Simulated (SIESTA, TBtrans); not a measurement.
# Green-function transport: 21 atomic layers of InP(001), P-terminated, between Au(100) leads (relaxed at zero bias, lead layers held), part 2 of 3

Aim: how much does the transmission of 21 atomic layers of InP(001), P-terminated, between Au(100) leads (relaxed at zero bias, lead layers held) hang on the level of theory, and what does each level cost? The current runs along the third cell vector; the first and last atoms are layers of the leads.

SIESTA 5.4.2 and TBtrans 5.4.2; PBE, numerical atomic orbitals (DZP), PseudoDojo norm-conserving files converted to PSML; other levels are named step by step (the session's first sound run).

So far. Step 2 (Relaxing the channel): The path lists 8 of the run's 9 geometries; the energy of the last one is missing from the table. From the first geometry to the last the energy changes by -0.491 eV. Step 3 (Bulk run of the lead): SIESTA lists orbital radii in bohr. The longest on the lead's atoms, 6.13 bohr, is 3.24 Å, so two such orbitals overlap up to 6.49 Å; the nearest atoms of layers two apart are 10.63 Å apart.

## (4) The junction at zero bias, case PBE, DZP, periodic

This step: PBE, numerical atomic orbitals (DZP), PseudoDojo norm-conserving files converted to PSML; periodic run of the junction (SIESTA 5.4.2).

System of this step: 21 atomic layers of InP(001), P-terminated, between Au(100) leads as built, then relaxed. The cell holds 47 atoms: 26 Au, 11 P and 10 In. Its edges and angles: a = 4.170 Å, b = 4.170 Å, c = 57.897 Å, α = 90.0°, β = 90.0°, γ = 90.0°. Regions: left electrode layer, 8 atoms (8 Au); scattering region, 31 atoms (10 Au, 11 P and 10 In); right electrode layer, 8 atoms (8 Au). The structure's axis is c.

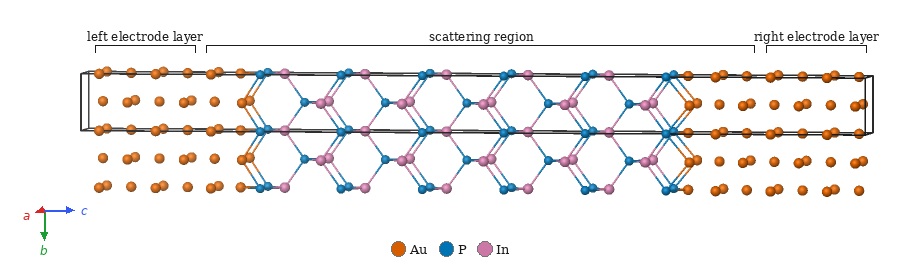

The cell of this step (gold orange, phosphorus blue, indium pink). 1×2×1 cells are drawn. Some periodic images of atoms are drawn too.

The junction runs as a periodic cell, and its Hamiltonian is saved for the transmission.

DEV.fdf

```
SystemLabel DEV
NumberOfAtoms 47
NumberOfSpecies 3
%block ChemicalSpeciesLabel
  1 79 Au
  2 15 P
  3 49 In
%endblock ChemicalSpeciesLabel
LatticeConstant 1.0 Ang
%block LatticeVectors
  4.170000 0.000000 0.000000
  0.000000 4.170000 0.000000
  0.000000 0.000000 57.897189
%endblock LatticeVectors
AtomicCoordinatesFormat Ang
%block AtomicCoordinatesAndAtomicSpecies
  0.000000 0.000000 1.042500 1
  2.085000 2.085000 1.042500 1
  2.085000 0.000000 3.127500 1
  0.000000 2.085000 3.127500 1
  0.000000 0.000000 5.212500 1
  2.085000 2.085000 5.212500 1
  2.085000 0.000000 7.297500 1
  0.000000 2.085000 7.297500 1
  0.000000 0.000000 9.293120 1
  2.085000 2.085000 9.288013 1
  2.085000 -0.000000 11.209142 1
  -0.000000 2.085000 11.584479 1
  0.000000 -0.000000 12.929326 2
  2.085000 -0.000000 14.462944 3
  2.085000 2.085000 15.928268 2
  0.000000 2.085000 17.413929 3
  0.000000 0.000000 18.895051 2
  2.085000 -0.000000 20.393785 3
  2.085000 2.085000 21.890342 2
  0.000000 2.085000 23.395671 3
  0.000000 -0.000000 24.897943 2
  2.085000 -0.000000 26.402723 3
  2.085000 2.085000 27.906106 2
  -0.000000 2.085000 29.409549 3
  -0.000000 -0.000000 30.914245 2
  2.085000 0.000000 32.416473 3
  2.085000 2.085000 33.921742 2
  0.000000 2.085000 35.418236 3
  0.000000 0.000000 36.916962 2
  2.085000 0.000000 38.398045 3
  2.085000 2.085000 39.883832 2
  0.000000 2.085000 41.350201 3
  -0.000000 -0.000000 42.886793 2
  2.085000 -0.000000 44.234043 1
  -0.000000 2.085000 44.612021 1
  -0.000000 -0.000000 46.540124 1
  2.085000 2.085000 46.547588 1
  2.085000 -0.000000 48.564306 1
  0.000000 2.085000 48.562191 1
  0.000000 0.000000 50.599689 1
  2.085000 2.085000 50.599689 1
  2.085000 0.000000 52.684689 1
  0.000000 2.085000 52.684689 1
  0.000000 0.000000 54.769689 1
  2.085000 2.085000 54.769689 1
  2.085000 0.000000 56.854689 1
  0.000000 2.085000 56.854689 1
%endblock AtomicCoordinatesAndAtomicSpecies
XC.Functional GGA
XC.Authors PBE
PAO.BasisSize DZP
PAO.EnergyShift 0.01 Ry
PAO.SplitNorm 0.15
Mesh.Cutoff 300 Ry
ElectronicTemperature 300 K
Spin non-polarized
MaxSCFIterations 200
SCF.MustConverge true
SCF.DM.Tolerance 0.0001
SCF.H.Tolerance 0.001 eV
SCF.Mixer.Method Pulay
SCF.Mixer.Weight 0.05
SCF.Mixer.History 10
WriteMullikenPop 1
%block kgrid.MonkhorstPack
  6 0 0 0.0
  0 6 0 0.0
  0 0 2 0.0
%endblock kgrid.MonkhorstPack
%block TS.Elecs
  Left
  Right
%endblock TS.Elecs
%block TS.Elec.Left
  HS ELEC.TSHS
  DM-init bulk
  chemical-potential Left
  semi-inf-direction -A3
  electrode-position 1
  bulk true
  Eta 0.0001 eV
  Out-of-core true
  tbt.Out-of-core false
%endblock TS.Elec.Left
%block TS.Elec.Right
  HS ELEC.TSHS
  DM-init bulk
  chemical-potential Right
  semi-inf-direction +A3
  electrode-position end -1
  bulk true
  Eta 0.0001 eV
  Out-of-core true
  tbt.Out-of-core false
%endblock TS.Elec.Right
%block TS.ChemPots
  Left
  Right
%endblock TS.ChemPots
%block TS.ChemPot.Left
  mu V/2
  contour.eq
    begin
      C-Left
      T-Left
    end
%endblock TS.ChemPot.Left
%block TS.Contour.C-Left
  part circle
  from -130.0 eV + V/2 to -10 kT + V/2
  points 40
  method g-legendre
%endblock TS.Contour.C-Left
%block TS.Contour.T-Left
  part tail
  from prev to inf
  points 10
  method g-fermi
%endblock TS.Contour.T-Left
%block TS.ChemPot.Right
  mu -V/2
  contour.eq
    begin
      C-Right
      T-Right
    end
%endblock TS.ChemPot.Right
%block TS.Contour.C-Right
  part circle
  from -130.0 eV - V/2 to -10 kT - V/2
  points 40
  method g-legendre
%endblock TS.Contour.C-Right
%block TS.Contour.T-Right
  part tail
  from prev to inf
  points 10
  method g-fermi
%endblock TS.Contour.T-Right
TS.Elecs.Neglect.Principal true
TS.Contours.Eq.Pole 2.5 eV
%block TS.Contours.nEq
  neq
%endblock TS.Contours.nEq
%block TS.Contour.nEq.neq
  part line
  from -|V|/2 - 5 kT to |V|/2 + 5 kT
  delta 0.02 eV
  method mid-rule
%endblock TS.Contour.nEq.neq
Diag.ParallelOverK true
SaveElectrostaticPotential true
DM.UseSaveDM true
SolutionMethod diagon
TS.HS.Save true
```

The run is started by

```
$ OMP_NUM_THREADS=1 mpirun -n 4 siesta DEV.fdf > periodic.scf0.out
```

The program printed:

```text
[set-up: chosen lines alone; mixer, timer, moment and ruler lines and repeats of a warning are left out throughout]
                           *  WELCOME TO SIESTA  *
reinit: Reading from file DEV.fdf
reinit: System Label: DEV
Semicore shell(s) with  8 electrons included in the valence for Au
Semicore shell(s) with 10 electrons included in the valence for In
# WARNING: This information might be incomplete!
siesta: System type = bulk
initatomlists: Number of atoms, orbitals, and projectors:     47   817  1028
redata: Spin configuration                          = none
redata: Mesh Cutoff                                 =   300.0000 Ry
redata: Max. number of SCF Iter                     =      200
Total number of electrons:   679.000000
siesta: k-grid: Number of k-points = 46
Attempting to read DM from file... Failed...
InitMesh: MESH = 48 x 48 x 640 = 1474560
InitMesh: Mesh cutoff (required, used) =   300.000   337.712 Ry
[...]
iscf     Eharris(eV)        E_KS(eV)     FreeEng(eV)     dDmax    Ef(eV) dHmax(eV)
   scf:    1   -70497.859123  -106808.519036  -106808.702554  1.709826 -0.539652**********
   scf:    2  3686362.319294  1052801.117350  1052801.073871 31.355605-13.704020**********
   scf:    3  -292992.650752  -106987.861985  -106987.917070 31.506580 -1.845134**********
   scf:    4  -128420.437998  -121225.889430  -121225.940042  5.582805 -2.173475488.868959
   scf:    5  -122970.370998  -122393.256934  -122393.300663  0.419410 -2.275879399.560981
   scf:    6  -125143.781438  -124899.117622  -124899.140332  0.700062 -2.247211 24.065453
   scf:    7  -124925.881878  -124915.902582  -124915.924231  0.147387 -2.301646 20.681816
   scf:    8  -124936.126347  -124930.649083  -124930.671504  0.179781 -2.376377 15.562492
   scf:    9  -124949.963018  -124941.306169  -124941.327625  0.083803 -2.396449 10.321108
   scf:   10  -124977.749898  -124963.273922  -124963.290983  0.313649 -2.488224  5.192926
   scf:   11  -124966.858708  -124965.361701  -124965.378692  0.074707 -2.473254  3.107167
   scf:   12  -124965.495034  -124965.888567  -124965.906389  0.082196 -2.442023  7.426196
   scf:   13  -124966.202919  -124966.061722  -124966.079591  0.015800 -2.457905  6.356473
   scf:   14  -124966.659275  -124966.395395  -124966.412802  0.013063 -2.501092  4.636762
   scf:   15  -124966.862596  -124966.710481  -124966.727201  0.012641 -2.600123  1.637953
   scf:   16  -124966.706339  -124966.742499  -124966.759305  0.010267 -2.677491  0.790312
   scf:   17  -124966.752876  -124966.752113  -124966.768795  0.005515 -2.651880  0.126062
   scf:   18  -124966.751236  -124966.753120  -124966.769721  0.002842 -2.665826  0.424103
   scf:   19  -124966.757008  -124966.755549  -124966.772176  0.001274 -2.660489  0.174642
   scf:   20  -124966.756982  -124966.756363  -124966.772996  0.001051 -2.661384  0.077504
   scf:   21  -124966.757180  -124966.756855  -124966.773508  0.001528 -2.663737  0.018036
   scf:   22  -124966.756937  -124966.756901  -124966.773557  0.000309 -2.665099  0.010544
   scf:   23  -124966.756928  -124966.756917  -124966.773580  0.000263 -2.665606  0.008351
   scf:   24  -124966.756930  -124966.756924  -124966.773585  0.000096 -2.665836  0.006030
   scf:   25  -124966.756936  -124966.756930  -124966.773592  0.000174 -2.665966  0.005213
   scf:   26  -124966.756949  -124966.756940  -124966.773601  0.000244 -2.666354  0.004051
   scf:   27  -124966.756947  -124966.756943  -124966.773604  0.000116 -2.666544  0.003365
   scf:   28  -124966.756951  -124966.756947  -124966.773608  0.000241 -2.666764  0.003387
   scf:   29  -124966.756951  -124966.756949  -124966.773609  0.000103 -2.666780  0.001658
   scf:   30  -124966.756950  -124966.756950  -124966.773609  0.000055 -2.666826  0.001204
   scf:   31  -124966.756951  -124966.756950  -124966.773609  0.000025 -2.666843  0.000638
SCF Convergence by DM+H criterion
max |DM_out - DM_in|         :     0.0000247747
max |H_out - H_in|      (eV) :     0.0006376199
SCF cycle converged after 31 iterations
[...]
siesta: E_KS(eV) =          -124966.7570
[...]
Max    0.445801    constrained
[...]
siesta: Final energy (eV):
siesta:  Band Struct. =  -19308.317753
siesta:       Kinetic =   42161.344292
siesta:       Hartree =  816664.837405
siesta:         Edftu =       0.000000
siesta:       Eso     =       0.000000
siesta:    Ext. field =       0.000000
siesta:         Exch. =  -23016.506648
siesta:         Corr. =   -1465.825135
siesta:     Bulk bias =       0.000000
siesta:   Exch.-corr. =  -24482.331783
siesta:  Ion-electron =-1677768.649890
siesta:       Ion-ion =  718458.043026
siesta:       Ekinion =       0.000000
siesta: D3 dispersion =       0.000000
siesta:         Total = -124966.756950
siesta:         Fermi =      -2.666843
[...]
WARNING: BASIS_ENTHALPY and BASIS_HARRIS_ENTHALPY files are deprecated. They will be removed in future releases.
[...]
Job completed
Job completed
```

Wall time 14 min (4 MPI ranks of Arm Neoverse V1, shared host); peak memory 1.9 GiB.

This step gave:

| Quantity | Value |
| --- | --- |
| free energy | -124966.7736 eV |
| Fermi energy | -2.667 eV |
| orbitals | 817 |
| lead step | -0.03980 eV |

This run is periodic; the leads' self-energies come in only at the next step. Counted from each run's Fermi level, the end layer's on-site energies lie 0.040 eV from those of the bulk electrode, a small step on average.

## (5) Transmission at zero bias, case PBE, DZP, periodic

This step: PBE, numerical atomic orbitals (DZP), PseudoDojo norm-conserving files converted to PSML; Hamiltonian of the periodic cell between leads' self-energies (TBtrans 5.4.2).

T(E) comes from the Green function of the saved Hamiltonian with both leads attached, energy by energy.

TBT.fdf

```
TS.Voltage 0 eV
TBT.HS DEV.TSHS
%block TBT.k
  8 0 0 0.0
  0 8 0 0.0
  0 0 1 0.0
%endblock TBT.k
%block TBT.Contour.line
  from -1.02 eV to 1.02 eV
  delta 0.04 eV
  method mid-rule
%endblock TBT.Contour.line
TBT.T.Bulk true
TBT.DOS.Gf true
TBT.T.Eig 3
TBT.Elecs.Eta 0.0001 eV
%include DEV.fdf
```

The run is started by

```
$ OMP_NUM_THREADS=1 mpirun -n 4 tbtrans TBT.fdf > periodic.tbt0.out
```

The program printed:

```text
[set-up: chosen lines alone; mixer, timer, moment and ruler lines and repeats of a warning are left out throughout]
                           *  WELCOME TO TBtrans  *
reinit: Reading from file TBT.fdf
reinit: System Label: DEV
tbt: Number of transport k-points = 34
tbt: Electronic temperature (reference)             =  300.0000 K
tbt: No applied bias
tbt:           >> Electrodes <<
tbt: >> Left
tbt:   Chemical shift                               =    0.000000 eV
tbt:   Electronic temperature                       =  300.000000 K
tbt:   Electrode self-energy imaginary Eta          =  0.1000E-03 eV
tbt: >> Right
tbt:   Chemical shift                               =    0.000000 eV
tbt:   Electronic temperature                       =  300.000000 K
tbt:   Electrode self-energy imaginary Eta          =  0.1000E-03 eV
ts:              >> TBtrans contour <<
 Left principal cell is perfect!
 Right principal cell is perfect!
Region (31): [A]-device
  [ 9 -- 39 ]
  [ 1 -- 8 ]
  [ 9 -- 14 ]
  [ 40 -- 47 ]
  [ 33 -- 39 ]
Region (6): [TRI] device region
tbt: [memory] sum of electrode and sparse: 14.263 MB
tbt: Estimated file size of DEV.TBT.nc: 5.453 MB
[...]
Currents (ensure entire Fermi function window):
Left -> Right, V [V] / I [A]:  0.00000     V /  0.00000     A
Left -> Right, V [V] / P [W]:  0.00000     V /  0.00000     W
```

The job ended after 2.9 min (4 MPI ranks; peak memory 0.24 GiB).

Numbers from this step:

```
transmission at the Fermi level : 0.003729
open channels of the lead       : 1.827
conductance                     : 0.003786 G₀
conductance per area            : 1.69e12 S/m²
```

One spin. Table of transmission by energy, zero at the Fermi level:

| energy (eV) | transmission |
| --- | --- |
| -1.000 | 0.0756 |
| -0.920 | 0.0102 |
| -0.800 | 0.0106 |
| -0.720 | 0.00989 |
| -0.600 | 0.00872 |
| -0.520 | 0.00791 |
| -0.400 | 0.00652 |
| -0.320 | 0.00556 |
| -0.200 | 0.00443 |
| -0.120 | 0.00396 |
| 0.000 | 0.00373 |
| 0.120 | 0.00417 |
| 0.200 | 0.00505 |
| 0.320 | 0.00813 |
| 0.400 | 0.0121 |
| 0.480 | 0.0161 |
| 0.600 | 0.0157 |
| 0.720 | 0.0152 |
| 0.800 | 0.0195 |
| 0.880 | 0.0482 |
| 1.000 | 0.153 |

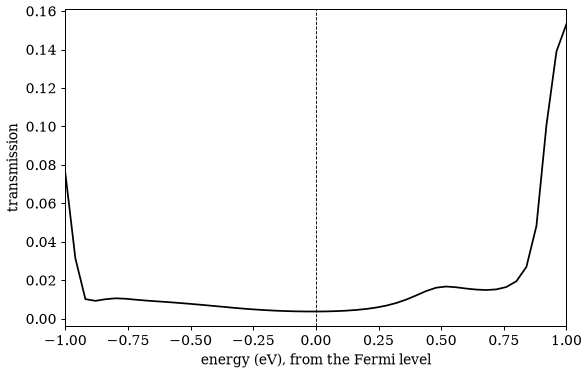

Transmission, plotted against energy.

At the mean Fermi level; k in fractions of b1, b2. Transmission by k:

| k1 | k2 | weight | t |
| --- | --- | --- | --- |
| -0.375 | 0 | 0.03125 | 3.30e-4 |
| -0.25 | 0 | 0.03125 | 2.42e-4 |
| -0.125 | 0 | 0.03125 | 3.11e-4 |
| 0 | 0 | 0.01562 | 0.2338 |
| 0.5 | 0 | 0.01562 | 6.07e-4 |
| -0.375 | 0.125 | 0.03125 | 1.64e-6 |
| -0.25 | 0.125 | 0.03125 | 4.59e-6 |
| -0.125 | 0.125 | 0.03125 | 3.39e-5 |
| 0 | 0.125 | 0.03125 | 3.11e-4 |
| 0.125 | 0.125 | 0.03125 | 3.39e-5 |
| 0.25 | 0.125 | 0.03125 | 4.59e-6 |
| 0.375 | 0.125 | 0.03125 | 1.64e-6 |
| 0.5 | 0.125 | 0.03125 | 8.22e-7 |
| -0.375 | 0.25 | 0.03125 | 2.22e-9 |
| -0.25 | 0.25 | 0.03125 | 1.81e-8 |
| -0.125 | 0.25 | 0.03125 | 4.85e-6 |
| 0 | 0.25 | 0.03125 | 2.37e-4 |
| 0.125 | 0.25 | 0.03125 | 4.85e-6 |
| 0.25 | 0.25 | 0.03125 | 1.81e-8 |
| 0.375 | 0.25 | 0.03125 | 2.22e-9 |
| 0.5 | 0.25 | 0.03125 | 2.48e-9 |
| -0.375 | 0.375 | 0.03125 | 1.14e-7 |
| -0.25 | 0.375 | 0.03125 | 2.36e-9 |
| -0.125 | 0.375 | 0.03125 | 1.61e-6 |
| 0 | 0.375 | 0.03125 | 3.58e-4 |
| 0.125 | 0.375 | 0.03125 | 1.61e-6 |
| 0.25 | 0.375 | 0.03125 | 2.36e-9 |
| 0.375 | 0.375 | 0.03125 | 1.14e-7 |
| 0.5 | 0.375 | 0.03125 | 3.07e-8 |
| -0.375 | 0.5 | 0.03125 | 2.98e-8 |
| -0.25 | 0.5 | 0.03125 | 2.07e-9 |
| -0.125 | 0.5 | 0.03125 | 5.44e-7 |
| 0 | 0.5 | 0.01562 | 4.89e-4 |
| 0.5 | 0.5 | 0.01562 | 2.53e-16 |

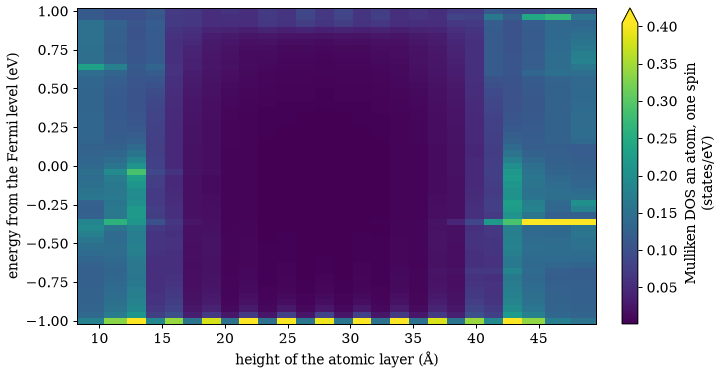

Mulliken DOS an atom, one spin over height of the atomic layer and energy from the Fermi level.

One spin. The open channels of the lead by energy, zero at the Fermi level:

| energy (eV) | open channels of the lead |
| --- | --- |
| -1.000 | 1.58 |
| -0.920 | 1.58 |
| -0.800 | 1.70 |
| -0.720 | 1.70 |
| -0.600 | 1.76 |
| -0.520 | 1.76 |
| -0.400 | 1.76 |
| -0.320 | 1.70 |
| -0.200 | 1.83 |
| -0.120 | 1.83 |
| 0.000 | 1.83 |
| 0.120 | 1.83 |
| 0.200 | 2.01 |
| 0.320 | 2.01 |
| 0.400 | 2.01 |
| 0.480 | 2.01 |
| 0.600 | 2.01 |
| 0.720 | 2.01 |
| 0.800 | 2.14 |
| 0.880 | 2.14 |
| 1.000 | 1.89 |

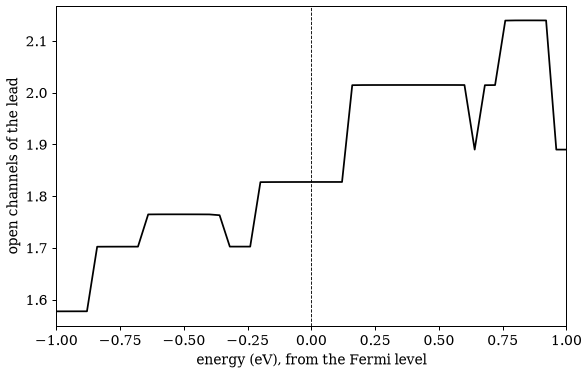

Open channels of the lead against energy.

The density of states, device has structure finer than the step of the table below, so its rows give means over 0.2 eV, whole bins alone (the curve runs from -1 to 1 eV). Peaks (eV: height): -0.36: 7.69, 0.96: 3.39.

One spin; device region. Table of density of states, device by energy, zero at the Fermi level; means over each step:

| energy (eV) | density of states, device (states/eV) |
| --- | --- |
| -0.8 | 2.08 |
| -0.6 | 2.06 |
| -0.4 | 3.31 |
| -0.2 | 2.29 |
| 0.0 | 2.13 |
| 0.2 | 1.86 |
| 0.4 | 1.87 |
| 0.6 | 2.17 |
| 0.8 | 2.33 |

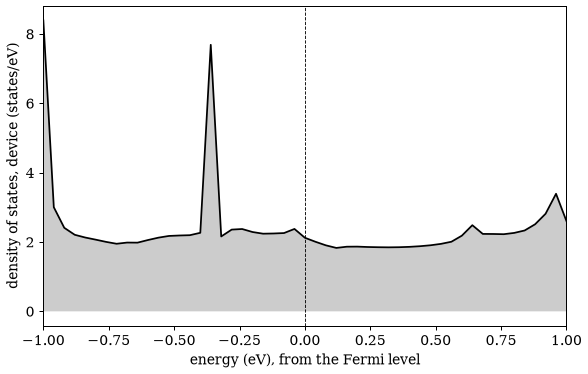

Density of states, device against energy.

The eigenchannel transmission by energy, zero at the Fermi level:

| energy (eV) | channel 1 | channel 2 |
| --- | --- | --- |
| -1.000 | 0.0756 | 3.3e-5 |
| -0.920 | 0.0102 | 2.2e-5 |
| -0.800 | 0.0106 | 1.4e-5 |
| -0.720 | 0.00987 | 1.1e-5 |
| -0.600 | 0.00871 | 8.7e-6 |
| -0.520 | 0.00790 | 7.8e-6 |
| -0.400 | 0.00651 | 7.3e-6 |
| -0.320 | 0.00555 | 7.5e-6 |
| -0.200 | 0.00442 | 8.6e-6 |
| -0.120 | 0.00395 | 1.0e-5 |
| 0.000 | 0.00372 | 1.4e-5 |
| 0.120 | 0.00414 | 2.3e-5 |
| 0.200 | 0.00502 | 3.6e-5 |
| 0.320 | 0.00805 | 7.9e-5 |
| 0.400 | 0.0120 | 1.1e-4 |
| 0.480 | 0.0159 | 1.7e-4 |
| 0.600 | 0.0153 | 3.8e-4 |
| 0.720 | 0.0142 | 0.00105 |
| 0.800 | 0.0169 | 0.00262 |
| 0.880 | 0.0397 | 0.00857 |
| 1.000 | 0.116 | 0.0369 |

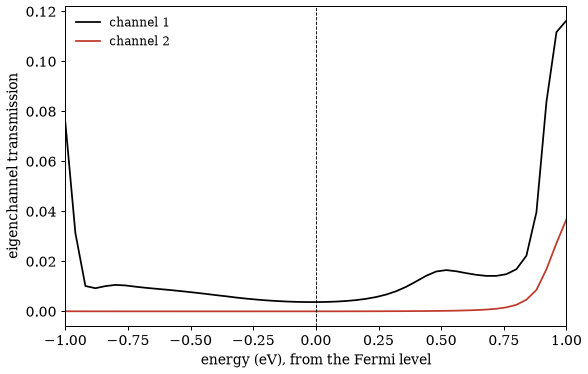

Eigenchannel transmission, plotted against energy.

The conductance is 0.00379 G0. At the Fermi level one eigenchannel carries it, with T = 0.0037 (means over the transverse mesh). A single transverse k-point gives 98 % of T at the Fermi level, so the value hangs on the mesh. By hand: With G0 = 2e²/h = 77.48 µS, G = 0.00379 × 77.48 µS = 0.293 µS, a resistance of 3.41 MΩ a cell. Per area that is a resistance of 0.593 Ω µm². The largest transmission lies at normal incidence, 0.23.

(Continued in part 3 of 3.)

[Logs are printed without paths, hosts, clocks, repeated set-up lines and the standing remarks that a program may print on its own settings, such as how far it seeks lower states.]

[Hosts, paths, dates, database ids (printed as entryN), source tags and the programs' standing remarks are cut or masked in the printed files.]

[The hand estimate by Mott's formula is printed only where it lies within 25 % of the full integral.]
